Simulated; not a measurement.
A free Ru atom in the configuration [Kr] 4d7 5s1 (high spin). The calculation used the in-house radial solver at this level: scalar-relativistic Kohn-Sham, PBEsol, spin-polarised, spherical densities, point nucleus.

```
Z 44
configuration [Kr] 4d7 5s1
relativity scalar-relativistic
functional pbe_sol,pbe_sol
spin polarised
nucleus point
c 137.035999084
```

Wanted: the radial spin density.

The curve integrates to 4 unpaired electrons, held by 4d (+3) and 5s (+1). Its largest value, 1.99 electrons/bohr, lies near r = 1.2 bohr. Regions of the opposite sign are negligible.

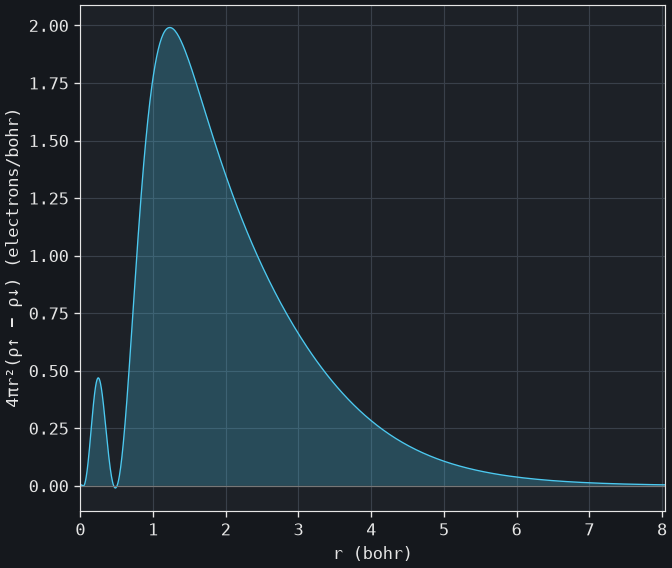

Timing: the run behind this took 0.2 s (wall time) on one thread (processor not recorded).
